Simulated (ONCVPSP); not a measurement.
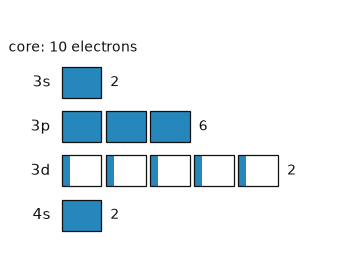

Figure 1. The valence shells of the reference configuration: a box for each of the 2l + 1 orbitals, shaded by the share of the shell that is filled, with the electron count at the right.

Run report: Ti, pseudopotential generation (part 1 of 2)

Titanium (Ti, Z = 22), core [Ne], reference valence 3s2 3p6 3d2 4s2, valence charge 12. Computed at this level: ONCV potential, LDA (Perdew-Zunger), fully relativistic, made with ONCVPSP 4.0.1.

**Input**
```
# ATOM AND REFERENCE CONFIGURATION
# atsym  z   nc   nv     iexc    psfile
  Ti 22.00    3    4        3      upf
#
#   n    l    f
    1    0    2.00
    2    0    2.00
    2    1    6.00
    3    0    2.00
    3    1    6.00
    3    2    2.00
    4    0    2.00
#
# PSEUDOPOTENTIAL AND OPTIMIZATION
# lmax
    2
#
#   l,   rc,      ep,       ncon, nbas, qcut
    0    1.50    0.00    4    8    9.20
    1    1.15    0.00    4    7    5.70
    2    2.25    0.00    4    9    8.40
#
# LOCAL POTENTIAL
# lloc, lpopt,  rc(5),   dvloc0
    4    5    1.15    4.00
#
# VANDERBILT-KLEINMAN-BYLANDER PROJECTORs
# l, nproj, debl
    0    2    1.10
    1    3    0.60
    2    2    2.30
#
# MODEL CORE CHARGE
# icmod, fcfact, rcfact
    3    3.00    1.30
#
# LOG DERIVATIVE ANALYSIS
# epsh1, epsh2, depsh
   -4.00    5.00    0.02
#
# OUTPUT GRID
# rlmax, drl
    6.00    0.01
#
# TEST CONFIGURATIONS
# ncnf
    4
# nvcnf
#   n    l    f
    4
    3    0    2.00
    3    1    6.00
    3    2    2.00
    4    0    1.00
#
    4
    3    0    2.00
    3    1    6.00
    3    2    2.00
    4    0    0.00
#
    4
    3    0    2.00
    3    1    6.00
    3    2    1.00
    4    0    0.00
#
    4
    3    0    2.00
    3    1    6.00
    3    2    3.00
    4    0    1.00
#
```

Hardware: 1 CPU thread, shared host.

Launched with:
```bash
oncvpspr.x < Ti.dat > Ti.out
```

**Output (extracts)**
```
ONCVPSP  (Optimized Norm-Conservinng Vanderbilt PSeudopotential)
relativistic version 4.0.1

#   n    l    f        energy (Ha)
    1    0    2.00    -1.7842793D+02
    2    0    2.00    -1.9674081D+01
    2    1    6.00    -1.6241493D+01    -1.6453053D+01
    3    0    2.00    -2.2877065D+00
    3    1    6.00    -1.4169511D+00    -1.4414051D+00
    3    2    2.00    -1.6335157D-01    -1.6506640D-01
    4    0    2.00    -1.6903746D-01

Reference configufation results
  iterations    25
  all-electron total energy (Ha)   -8.51730313D+02

Begin loop to  construct optimized pseudo wave functions
and semi-local pseudopoentials for all angular momenta

Calculating optimized projector #   1

 for l=   0

    Fraction of norm inside rc  0.897933
    Optimizing pswf for qcut=   9.19 a_B^-1,  ecut=  42.27 Ha
    Residual kinetic energy error=  1.12D-07 Ha

    Energy error per electron        Cutoff
         Ha          eV             Ha
         0.01000     0.27211       19.27
         0.00100     0.02721       26.04
         0.00010     0.00272       31.41
         0.00001     0.00027       35.62

Calculating optimized projector #   2

 for l=   0

    Fraction of norm inside rc  0.037598
    Optimizing pswf for qcut=   9.19 a_B^-1,  ecut=  42.27 Ha
    Residual kinetic energy error=  6.89D-08 Ha

    Energy error per electron        Cutoff
         Ha          eV             Ha
         0.01000     0.27211       11.33
         0.00100     0.02721       21.56
         0.00010     0.00272       28.47
         0.00001     0.00027       33.77

WARNING wellstate: negative energy specified for n= 4 l=  1
WARNING scattering state with energy  0.25000000
WARNING will be used for the first projector

   Wellstate for l =  1  n =  4 kap= -2
     eigenvalue =   0.2500
     asymptotic potential =   0.7500
     half-point radius =  3.6411

   Wellstate for l =  1  n =  5 kap= -2
     eigenvalue =   0.8500
     asymptotic potential =   1.3500
     half-point radius =  4.8954

Calculating optimized projector #   1

 for l=   1

    Fraction of norm inside rc  0.611136
    Optimizing pswf for qcut=   5.71 a_B^-1,  ecut=  16.29 Ha
    Residual kinetic energy error=  3.81D-03 Ha

    Energy error per electron        Cutoff
         Ha          eV             Ha
         0.01000     0.27211       14.42
         0.00100     0.02721       19.66
         0.00010     0.00272       40.56
         0.00001     0.00027       95.63

Calculating optimized projector #   2

 for l=   1

    Fraction of norm inside rc  0.070713
    Optimizing pswf for qcut=   5.71 a_B^-1,  ecut=  16.29 Ha
    Residual kinetic energy error=  1.29D-03 Ha

    Energy error per electron        Cutoff
         Ha          eV             Ha
         0.01000     0.27211       12.15
         0.00100     0.02721       16.76
         0.00010     0.00272       30.66
         0.00001     0.00027       63.05

Calculating optimized projector #   3

 for l=   1

    Fraction of norm inside rc  0.044355
    Optimizing pswf for qcut=   5.71 a_B^-1,  ecut=  16.29 Ha
    Residual kinetic energy error=  1.16D-03 Ha

    Energy error per electron        Cutoff
         Ha          eV             Ha
         0.01000     0.27211       11.88
         0.00100     0.02721       16.56
         0.00010     0.00272       28.91
         0.00001     0.00027       61.52

   Wellstate for l =  1  n =  4 kap=  1
     eigenvalue =  -0.8414

   Wellstate for l =  1  n =  5 kap=  1
     eigenvalue =   0.8459

Calculating optimized projector #   1

 for l=   1

    Fraction of norm inside rc  0.618684
    Optimizing pswf for qcut=   5.71 a_B^-1,  ecut=  16.29 Ha
    Residual kinetic energy error=  4.43D-03 Ha

    Energy error per electron        Cutoff
         Ha          eV             Ha
         0.01000     0.27211       14.69
         0.00100     0.02721       20.07
         0.00010     0.00272       40.45
         0.00001     0.00027       74.31

Calculating optimized projector #   2

 for l=   1

    Fraction of norm inside rc  0.070224
    Optimizing pswf for qcut=   5.71 a_B^-1,  ecut=  16.29 Ha
    Residual kinetic energy error=  1.47D-03 Ha

    Energy error per electron        Cutoff
         Ha          eV             Ha
         0.01000     0.27211       12.36
         0.00100     0.02721       17.02
         0.00010     0.00272       31.48
         0.00001     0.00027       64.81

Calculating optimized projector #   3

 for l=   1

    Fraction of norm inside rc  0.044013
    Optimizing pswf for qcut=   5.71 a_B^-1,  ecut=  16.29 Ha
    Residual kinetic energy error=  1.32D-03 Ha

    Energy error per electron        Cutoff
         Ha          eV             Ha
         0.01000     0.27211       12.06
         0.00100     0.02721       16.81
         0.00010     0.00272       29.42
         0.00001     0.00027       62.09

   Wellstate for l =  2  n =  5 kap= -3
     eigenvalue =   2.1366
     asymptotic potential =   2.6366
     half-point radius =  3.5593

Calculating optimized projector #   1

 for l=   2

    Fraction of norm inside rc  0.799740
    Optimizing pswf for qcut=   8.39 a_B^-1,  ecut=  35.20 Ha
    Residual kinetic energy error=  2.65D-08 Ha

    Energy error per electron        Cutoff
         Ha          eV             Ha
         0.01000     0.27211       18.20
         0.00100     0.02721       22.39
         0.00010     0.00272       25.88
         0.00001     0.00027       28.79

Calculating optimized projector #   2

 for l=   2

    Fraction of norm inside rc  0.319511
    Optimizing pswf for qcut=   8.39 a_B^-1,  ecut=  35.20 Ha
    Residual kinetic energy error=  6.36D-07 Ha

    Energy error per electron        Cutoff
         Ha          eV             Ha
         0.01000     0.27211       21.75
         0.00100     0.02721       26.18
         0.00010     0.00272       29.58
         0.00001     0.00027       32.49

   Wellstate for l =  2  n =  5 kap=  2
     eigenvalue =   2.1349

Calculating optimized projector #   1

 for l=   2

    Fraction of norm inside rc  0.801751
    Optimizing pswf for qcut=   8.39 a_B^-1,  ecut=  35.20 Ha
    Residual kinetic energy error=  2.47D-08 Ha

    Energy error per electron        Cutoff
         Ha          eV             Ha
         0.01000     0.27211       18.22
         0.00100     0.02721       22.41
         0.00010     0.00272       25.89
         0.00001     0.00027       28.79

Calculating optimized projector #   2

 for l=   2

    Fraction of norm inside rc  0.319920
    Optimizing pswf for qcut=   8.39 a_B^-1,  ecut=  35.20 Ha
    Residual kinetic energy error=  6.41D-07 Ha

    Energy error per electron        Cutoff
         Ha          eV             Ha
         0.01000     0.27211       21.76
         0.00100     0.02721       26.19
         0.00010     0.00272       29.59
         0.00001     0.00027       32.50

Construct Vanderbilt / Kleinmman-Bylander projectors

B matrix Hermiticity error, ll=  0  kap= -1
   1   2    1.4036D-04

  Orthonormal projector coefficients  7.5724E+00 -1.8808E-01

B matrix Hermiticity error, ll=  1  kap= -2
   1   2    1.4985D-04
   1   3   -1.7244D-04
   2   3    1.9274D-05

  Orthonormal projector coefficients -1.9409E+04  1.2187E+00 -1.0741E+00

B matrix Hermiticity error, ll=  1  kap=  1
   1   2    1.5267D-04
   1   3   -1.7513D-04
   2   3    1.9317D-05

  Orthonormal projector coefficients -4.9195E+02  1.2498E+00 -1.1447E+00

B matrix Hermiticity error, ll=  2  kap= -3
   1   2   -1.0395D-04

  Orthonormal projector coefficients -3.9859E+00 -1.0583E+00

B matrix Hermiticity error, ll=  2  kap=  2
   1   2   -1.0446D-04

  Orthonormal projector coefficients -3.9943E+00 -1.0626E+00

 Orthonormal scalar projector coefficients, l =  1
 -1.3100E+04 -3.3324E+00  1.2079E+00 -1.0939E+00  1.3248E-03 -7.0500E-05

 Orthonormal spin-orbit projector coefficients, l =  1
 -1.2618E+04  6.9193E+00  8.3935E-02 -5.3698E-02  3.2883E-02 -3.3306E-03

 Orthonormal scalar projector coefficients, l =  2
 -3.9893E+00 -1.0600E+00 -7.5341E-08 -6.2838E-09

 Orthonormal spin-orbit projector coefficients, l =  2
  3.4886E-03  1.6453E-03 -3.0221E-05 -5.1295E-06

Model core correction analysis
  based on d2Exc/dn_idn_j

d2excae - all-electron derivatives

   -3.064600D-02   -2.825427D-02   -1.873351D-02   -2.065616D-03
   -2.825430D-02   -2.684197D-02   -1.865535D-02   -2.644213D-03
   -1.873361D-02   -1.865544D-02   -1.722137D-02   -8.518089D-03
   -2.065558D-03   -2.644047D-03   -8.515810D-03   -2.462548D-02

d2excps - pseudofunction derivatives with no core correction

   -4.446872D-02   -4.063928D-02   -2.523458D-02   -3.071621D-03
   -4.063964D-02   -3.832044D-02   -2.588141D-02   -3.655058D-03
   -2.523490D-02   -2.588161D-02   -2.427251D-02   -9.949948D-03
   -3.071674D-03   -3.654877D-03   -9.946878D-03   -2.712901D-02

rms 2nd derivative error    7.427670E-03

rmatch, rhocmatch    0.5422   15.2531

Teter function model core charge with specified parameters

d2excps - pseudofunction derivatives with core correction

   -4.056698D-02   -3.801557D-02   -2.463267D-02   -2.763227D-03
   -3.801566D-02   -3.639485D-02   -2.539812D-02   -3.451114D-03
   -2.463287D-02   -2.539825D-02   -2.412614D-02   -9.905386D-03
   -2.763204D-03   -3.450909D-03   -9.902316D-03   -2.710443D-02

rms 2nd derivative error    6.127426E-03

Pseudoatom total energy  -57.772876

Diagnostic tests using Vanderbilt-Kleinman-Bylander pseudopotentials
  relativistic with J = L +/- 1/2 projectors

   l  kap   rcore       rmatch      e in        delta e    norm test   slope test

   0  -1   1.5079937   1.5537797  -2.2877065  -0.0000058   1.0001430   1.0001411
   0  -1   1.5079937   1.5537797  -0.1690375   0.0000026   1.0000284   1.0000314

   1  -2   1.1521006   1.1870809  -1.4169511  -0.0000237   1.0001018   1.0001585
   1   1   1.1521006   1.1870809  -1.4414051   0.0000080   1.0001079   1.0001170
   1  -2   1.1521006   1.1870809   0.2500000   0.0000106   1.0002611   1.0002611
   1   1   1.1521006   1.1870809   0.2459111   0.0000139   1.0002641   1.0002641
   1  -2   1.1521006   1.1870809   0.8500000   0.0000121   1.0003010   1.0003010
   1   1   1.1521006   1.1870809   0.8470989   0.0000147   1.0003036   1.0003036

   2  -3   2.2514601   2.3198193  -0.1633516  -0.0000010   1.0000315   1.0000425
   2   2   2.2514601   2.3198193  -0.1650664   0.0000004   1.0000359   1.0000294
   2  -3   2.2514601   2.3198193   2.1366484   0.0000139   1.0000576   1.0000576
   2   2   2.2514601   2.3198193   2.1355386   0.0000143   1.0000581   1.0000581

Diagnostic tests using Vanderbilt-Kleinman-Bylander pseudopotentials
  relativistic with scalar and spin-orbit non-local projectors

   l  kap   rcore       rmatch      e in        delta e    norm test   slope test

   0  -1   1.5079937   1.5537797  -2.2877065  -0.0000058   1.0001430   1.0001411
   0  -1   1.5079937   1.5537797  -0.1690375   0.0000026   1.0000284   1.0000314

run_diag_sr_so_r: lschvkbb ERROR   1   1  -2 100 -1.41695106E+00 -1.22525595E+00
   1  -2   1.1521006   1.1870809  -1.4169511   0.1916951   0.9784212   6.1310300
run_diag_sr_so_r: lschvkbb ERROR   1   1   1 100 -1.44140512E+00 -1.24726461E+00
   1   1   1.1521006   1.1870809  -1.4414051   0.1941405   0.9707637   7.6989798
run_diag_r: lschvkbbe ERROR   2   1  -2  60  2.49999997E-01  3.24999996E-01
   1  -2   1.1521006   1.1870809   0.2500000   0.0750000   0.5838238   1.3891804
run_diag_r: lschvkbbe ERROR   2   1   1  60  2.45911138E-01  3.20502252E-01
   1   1   1.1521006   1.1870809   0.2459111   0.0745911   0.5515011   1.4124201
run_diag_r: lschvkbbe ERROR   3   1  -2  60  8.49999995E-01  9.84999994E-01
   1  -2   1.1521006   1.1870809   0.8500000   0.1350000   0.3952603   1.2482940
run_diag_r: lschvkbbe ERROR   3   1   1  60  8.47098875E-01  9.81808762E-01
   1   1   1.1521006   1.1870809   0.8470989   0.1347099   0.3427235   1.2625639

   2  -3   2.2514601   2.3198193  -0.1633516  -0.0000010   1.0000315   1.0000425
   2   2   2.2514601   2.3198193  -0.1650664   0.0000004   1.0000359   1.0000294
   2  -3   2.2514601   2.3198193   2.1366484   0.0000139   1.0000576   1.0000576
   2   2   2.2514601   2.3198193   2.1355386   0.0000143   1.0000581   1.0000581

Ghost test for J = L + 1/2

 Testing for bound ghosts
   n   l    E NL Schr. Eq   E Basis Diag.   E Cutoff

   1   0       -2.287712       -2.287705    115.86
   2   0       -0.169035       -0.039159    115.86

       1                   -19149.084149    227.59  WARNING - GHOST(-)
   2   1       -1.416975       -1.414635    227.59

   3   2       -0.163353       -0.162496     87.47

 Testing for highly-localized positive-energy ghosts
       l    <radius>/rc     E Basis Diag.   E Cutoff

Ghost test for J = L - 1/2

 Testing for bound ghosts
   n   l    E NL Schr. Eq   E Basis Diag.   E Cutoff

   1   0       -2.287712       -2.287705    115.86
   2   0       -0.169035       -0.039159    115.86

       1                     -339.349585    227.59  WARNING - GHOST(-)
   2   1       -1.441397       -1.439218    227.59

   3   2       -0.165066       -0.164232     87.47

 Testing for highly-localized positive-energy ghosts
       l    <radius>/rc     E Basis Diag.   E Cutoff

Test configuration 0
```

(Continued in part 2.) Outcome of the run: generated, with a ghost state.

The ONCVPSP run behind this needed 8.3 s (wall time) on one thread (processor not recorded).
